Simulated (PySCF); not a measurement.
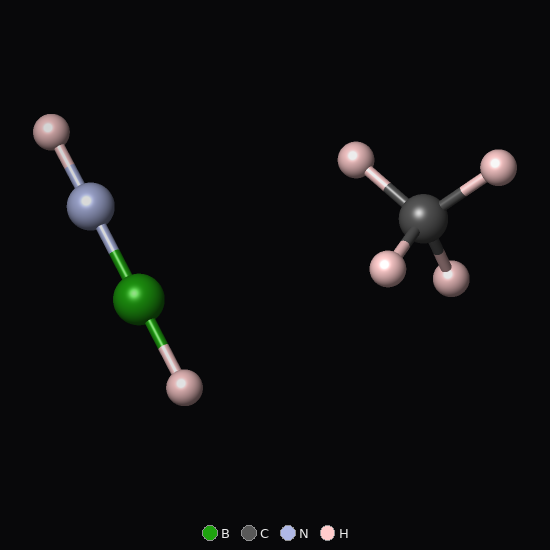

Source: calculation with PySCF.

Ball-and-stick drawing of a structure.

> What is the molecular formula?

CH₆BN, 9 atoms: 1 carbon, 6 hydrogen, 1 boron and 1 nitrogen. Judged by distances it falls into 2 fragments: BH2N, CH4.

> Count the bonded pairs by element.

4 C–H, 1 B–H, 1 B–N, 1 N–H. Sticks follow a distance rule.

> How many atoms are distinct by symmetry?

8: 1 B, 1 C, 1 N, 1 H, 1 H, 1 H, 2 H, 1 H.

The PBE0-D4/def2-TZVP run behind this (9 atoms in its input) took 3 min on 4 threads of Arm Neoverse V1. The host was shared, so the time is rough.
